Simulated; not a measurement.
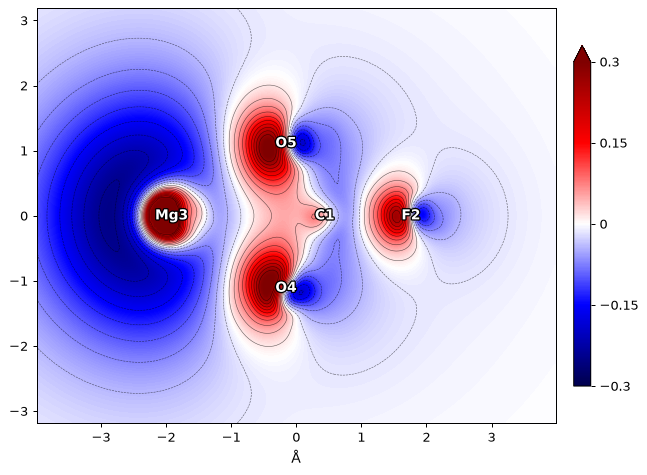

The picture shows: CFMgO2 (doublet). The LUMO (β) on the molecular plane (values in Å⁻³ᐟ²; the overall sign is arbitrary).

Geometry: B3LYP/6-31G*.

Theory: isolated molecule in a Gaussian basis; Kohn-Sham density functional theory, functional PBE0.

```yaml
atoms:
  - { symbol: C, position_ang: [-0.4275, 2.0861, -0.3371] }
  - { symbol: F, position_ang: [-1.7110, 2.0108, -0.6762] }
  - { symbol: Mg, position_ang: [1.8392, 2.2191, 0.2617] }
  - { symbol: O, position_ang: [0.4107, 1.4805, -1.0556] }
  - { symbol: O, position_ang: [-0.1237, 2.7587, 0.6832] }
```

### What is the character of this orbital?

By Hirshfeld shares it lies mainly on Mg3 (about 90 %). Its energy is −2.43 eV.

Timing: the run behind this (5 atoms in its input) needed 14 s of wall time on one thread of Arm Neoverse V1. The host was shared with other jobs. The program was a development build.
